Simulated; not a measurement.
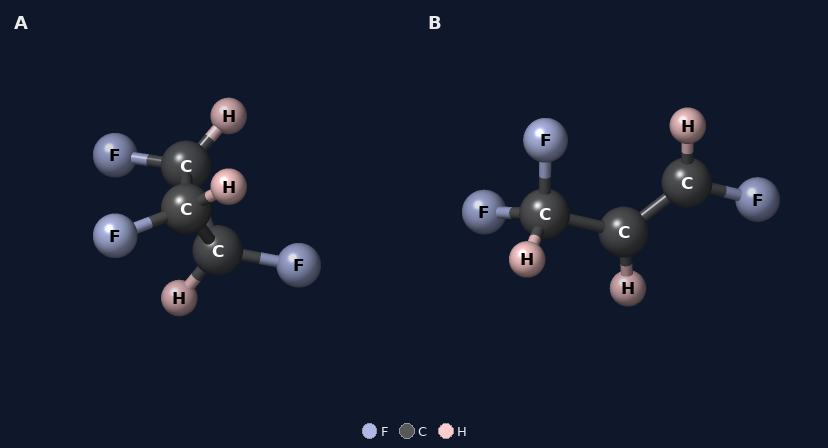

2 stationary structures of one formula. Geometries: PBE0-D4/def2-TZVP. Electronic energies: CCSD(T)/CBS (MP2 limit from def2-TZVPP and def2-QZVPP plus CCSD(T) − MP2), without zero-point energy. Each is one conformer, not always the lowest.

### How are they related?

They are constitutional isomers of C3H3F3: A `F[C@H]1[C@H](F)[C@H]1F`, B `F/C=C/C(F)F`.

### Which structure is the most stable?

B is lowest (a minimum); A lies 107.2 kJ/mol above it (a minimum).
